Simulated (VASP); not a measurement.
## Run report: IrRu₄, workfunction calculation (part 1 of 2)

- system: IrRu₄ (interface cell, 5 atoms in the cell)
- method: Kohn-Sham DFT of a periodic cell, PBE, VASP PAW PBE potentials, recommended (VASP 6.6.1)

The run did not end well.

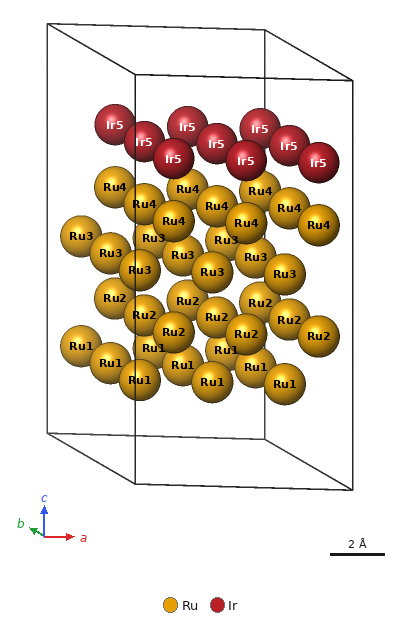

**Figure 1.** The structure (spheres-only view of the 3 × 3 repeat of the cell, with the vacuum cut short, seen slightly off an axis; atoms are numbered from 1 in the order of the input).

**What the run reported**

- outcome: ended with an error
- hardware: 2 threads of Intel Xeon (Granite Rapids), 176 GiB of memory available, shared host
- wall time: 91 s (CPU time 3 min)

The run ended with an error. Further notes kept with the run: ELF: KPAR>1 not implemented, sorry. ---->  I REFUSE TO CONTINUE WITH THIS SICK JOB ... BYE!!! <----.

**INCAR**
```
SYSTEM = IrRu4
  ALGO = Normal
  DIPOL = 0.5 0.5 0.491
  EDIFF = 1E-6
  ENCUT = 520
  GGA = PE
  IDIPOL = 3
  ISIF = 2
  ISMEAR = 1
  KPAR = 2
  LASPH = .True.
  LCHARG = .True.
  LDIPOL = .True.
  LELF = .True.
  LREAL = .False.
  LVACPOTAV = .True.
  LVHAR = .True.
  LWAVE = .False.
  NELM = 80
  PREC = Accurate
  SIGMA = 0.1
```

**KPOINTS**
```
k-points
0
Gamma
  14 14 1
  0 0 0
```

**POSCAR**
```
IrRu4                                   
1.0
    2.7193470000      0.0000000000      0.0000000000
   -1.3596735000      2.3550235400      0.0000000000
    0.0000000000      0.0000000000     21.2445491100
  Ru              Ir            
     4     1
Selective dynamics
Direct
     0.3333330000000032    0.6666669999999968    0.2824253900000002   F   F   F
     0.6666669999999968    0.3333330000000032    0.3804354876785033   T   T   T
     0.3333330000000032    0.6666669999999968    0.4816059738663073   T   T   T
     0.6666669999999968    0.3333330000000032    0.5822020074157390   T   T   T
     0.6666669999999968    0.3333330000000032    0.6958395039230593   T   T   T
```

Launch command:
```bash
cat potpaw_PBE.64/Ru_pv/POTCAR potpaw_PBE.64/Ir/POTCAR > POTCAR
mpirun -np 2 vasp_std > vasp.out
```

**OSZICAR**
```
N       E                     dE             d eps       ncg     rms          rms(c)
DAV:   1     0.719030306047E+03    0.71903E+03   -0.39148E+04  2248   0.162E+03
DAV:   2    -0.181597814000E+02   -0.73719E+03   -0.71169E+03  1991   0.492E+02
DAV:   3    -0.460631354432E+02   -0.27903E+02   -0.26517E+02  2481   0.910E+01
DAV:   4    -0.471959700960E+02   -0.11328E+01   -0.11009E+01  2348   0.168E+01
DAV:   5    -0.472598086369E+02   -0.63839E-01   -0.63653E-01  2638   0.328E+00    0.251E+01
DAV:   6    -0.832479230709E+02   -0.35988E+02   -0.27179E+02  3257   0.961E+01    0.635E+01
DAV:   7    -0.515370643784E+02    0.31711E+02   -0.66651E+01  2681   0.349E+01    0.269E+01
DAV:   8    -0.746530139335E+02   -0.23116E+02   -0.15495E+02  2850   0.755E+01    0.448E+01
DAV:   9    -0.543141108713E+02    0.20339E+02   -0.13336E+02  2904   0.408E+01    0.294E+01
DAV:  10    -0.483532134112E+02    0.59609E+01   -0.10815E+02  2864   0.321E+01    0.162E+01
DAV:  11    -0.439096783713E+02    0.44435E+01   -0.26751E+01  2520   0.202E+01    0.421E+00
DAV:  12    -0.438468454445E+02    0.62833E-01   -0.17484E+00  2425   0.682E+00    0.359E+00
DAV:  13    -0.438238219929E+02    0.23023E-01   -0.44202E-01  2452   0.626E+00    0.331E+00
DAV:  14    -0.437464319855E+02    0.77390E-01   -0.11471E-01  2408   0.234E+00    0.251E+00
DAV:  15    -0.437123173546E+02    0.34115E-01   -0.13067E-01  2446   0.239E+00    0.178E+00
DAV:  16    -0.437034481163E+02    0.88692E-02   -0.41815E-02  2418   0.192E+00    0.140E+00
DAV:  17    -0.436966054456E+02    0.68427E-02   -0.84111E-02  2456   0.169E+00    0.778E-01
DAV:  18    -0.436973115467E+02   -0.70610E-03   -0.95134E-03  2425   0.565E-01    0.661E-01
DAV:  19    -0.436914264155E+02    0.58851E-02   -0.19808E-02  2841   0.665E-01    0.258E-01
DAV:  20    -0.436917820028E+02   -0.35559E-03   -0.15318E-03  2349   0.276E-01    0.257E-01
DAV:  21    -0.436909250724E+02    0.85693E-03   -0.13502E-03  2450   0.178E-01    0.180E-01
DAV:  22    -0.436905470415E+02    0.37803E-03   -0.10268E-03  2512   0.134E-01    0.114E-01
DAV:  23    -0.436904192976E+02    0.12774E-03   -0.34074E-04  2328   0.857E-02    0.685E-02
DAV:  24    -0.436903860396E+02    0.33258E-04   -0.11768E-04  2456   0.496E-02    0.463E-02
DAV:  25    -0.436903743404E+02    0.11699E-04   -0.46140E-05  2288   0.247E-02    0.354E-02
DAV:  26    -0.436903714309E+02    0.29095E-05   -0.16139E-05  2258   0.160E-02    0.284E-02
DAV:  27    -0.436903701874E+02    0.12435E-05   -0.27807E-06  1714   0.809E-03    0.221E-02
DAV:  28    -0.436903677603E+02    0.24271E-05   -0.22728E-06  1672   0.656E-03    0.163E-02
DAV:  29    -0.436903676391E+02    0.12121E-06   -0.74147E-07  1027   0.434E-03
   1 F= -.43690368E+02 E0= -.43690769E+02  d E =0.120440E-02
```

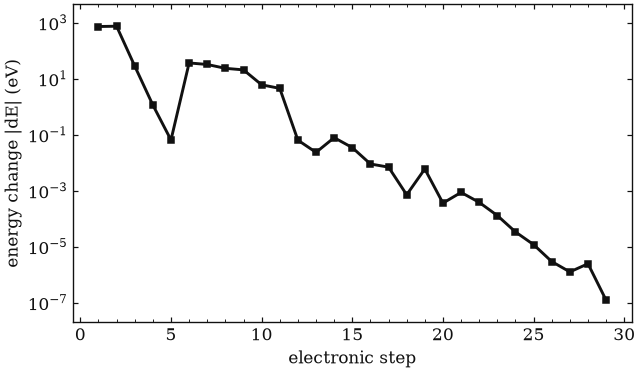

**Figure 2.** Convergence of the self-consistent field: energy change |dE| against the electronic step. It takes 29 electronic steps. The density is held fixed in the first few steps, and dE rises again when its update begins.

**Parts of OUTCAR**
```
SYSTEM = IrRu4
   EDIFF = 1E-6
   ENCUT = 520
   GGA = PE
   ISIF = 2
   ISMEAR = 1
   LASPH = .True.
   LREAL = .False.
   NELM = 80
   PREC = Accurate

 ion  position               nearest neighbor table
   1  0.333  0.667  0.282-   2 2.61   2 2.61   2 2.61
   2  0.667  0.333  0.380-   1 2.61   1 2.61   1 2.61   3 2.66   3 2.66   3 2.66
   3  0.333  0.667  0.482-   4 2.65   4 2.65   4 2.65   2 2.66   2 2.66   2 2.66
   4  0.667  0.333  0.582-   5 2.41   3 2.65   3 2.65   3 2.65
   5  0.667  0.333  0.696-   4 2.41

  LATTYP: Found a hexagonal cell.
 ALAT       =     2.7193470000
 C/A-ratio  =     7.8123715399

  Lattice vectors:

 A1 = (   2.7193470000,   0.0000000000,   0.0000000000)
 A2 = (  -1.3596735000,   2.3550235400,   0.0000000000)
 A3 = (   0.0000000000,   0.0000000000,  21.2445491100)

Analysis of symmetry for initial positions (statically):
=====================================================================
 Subroutine PRICEL returns:
 Original cell was already a primitive cell.

 Routine SETGRP: Setting up the symmetry group for a
 hexagonal supercell.

 Subroutine GETGRP returns: Found  6 space group operations
 (whereof  6 operations were pure point group operations)
 out of a pool of 24 trial point group operations.

The static configuration has the point symmetry C_3v.

Analysis of symmetry for dynamics (positions and initial velocities):
=====================================================================
 Subroutine PRICEL returns:
 Original cell was already a primitive cell.

 Routine SETGRP: Setting up the symmetry group for a
 hexagonal supercell.

 Subroutine GETGRP returns: Found  6 space group operations
 (whereof  6 operations were pure point group operations)
 out of a pool of 24 trial point group operations.

The dynamic configuration has the point symmetry C_3v.

Analysis of constrained symmetry for selective dynamics:
=====================================================================
 Subroutine PRICEL returns:
 Original cell was already a primitive cell.

 Routine SETGRP: Setting up the symmetry group for a
 hexagonal supercell.

 Subroutine GETGRP returns: Found  6 space group operations
 (whereof  6 operations were pure point group operations)
 out of a pool of 24 trial point group operations.

The constrained configuration has the point symmetry C_3v.

 Subroutine INISYM returns: Found  6 space group operations
 (whereof  6 operations are pure point group operations),
 and found     1 'primitive' translations

----------------------------------------------------------------------------------------

                                     Primitive cell

  volume of cell :     136.0528

  direct lattice vectors                    reciprocal lattice vectors
     2.719347000  0.000000000  0.000000000     0.367735342  0.212312103  0.000000000
    -1.359673500  2.355023540  0.000000000     0.000000000  0.424624206  0.000000000
     0.000000000  0.000000000 21.244549110     0.000000000  0.000000000  0.047070898

  length of vectors
     2.719347000  2.719346962 21.244549110     0.424624200  0.424624206  0.047070898

  position of ions in fractional coordinates (direct lattice)
     0.333333000  0.666667000  0.282425390
     0.666667000  0.333333000  0.380435488
     0.333333000  0.666667000  0.481605974
     0.666667000  0.333333000  0.582202007
     0.666667000  0.333333000  0.695839504

  ion indices of the primitive-cell ions
   primitive index   ion index
                 1           1
                 2           2
                 3           3
                 4           4
                 5           5

----------------------------------------------------------------------------------------

 KPOINTS: k-points

Automatic generation of k-mesh.
 Grid dimensions read from file:
 generate k-points for:   14   14    1

 Generating k-lattice:

  Cartesian coordinates                     Fractional coordinates (reciprocal lattice)
     0.026266810  0.015165150  0.000000000     0.071428571  0.000000000  0.000000000
     0.000000000  0.030330300  0.000000000     0.000000000  0.071428571  0.000000000
     0.000000000  0.000000000  0.047070898     0.000000000  0.000000000  1.000000000

  Length of vectors
     0.030330300  0.030330300  0.047070898

  Shift w.r.t. Gamma in fractional coordinates (k-lattice)
     0.000000000  0.000000000  0.000000000

 Subroutine IBZKPT returns following result:
 ===========================================

 Found     24 irreducible k-points:

 Following reciprocal coordinates:
            Coordinates               Weight
  0.000000  0.000000  0.000000      1.000000
  0.071429  0.000000  0.000000      6.000000
  0.142857 -0.000000  0.000000      6.000000
  0.214286  0.000000  0.000000      6.000000
  0.285714  0.000000  0.000000      6.000000
  0.357143 -0.000000  0.000000      6.000000
  0.428571  0.000000  0.000000      6.000000
  0.500000  0.000000  0.000000      3.000000
  0.071429  0.071429  0.000000      6.000000
  0.142857  0.071429  0.000000     12.000000
  0.214286  0.071429  0.000000     12.000000
  0.285714  0.071429  0.000000     12.000000
  0.357143  0.071429  0.000000     12.000000
  0.428571  0.071429  0.000000     12.000000
  0.142857  0.142857  0.000000      6.000000
  0.214286  0.142857  0.000000     12.000000
  0.285714  0.142857  0.000000     12.000000
  0.357143  0.142857  0.000000     12.000000
  0.428571  0.142857  0.000000      6.000000
  0.214286  0.214286  0.000000      6.000000
  0.285714  0.214286  0.000000     12.000000
  0.357143  0.214286  0.000000     12.000000
  0.285714  0.285714  0.000000      6.000000
  0.357143  0.285714  0.000000      6.000000
```
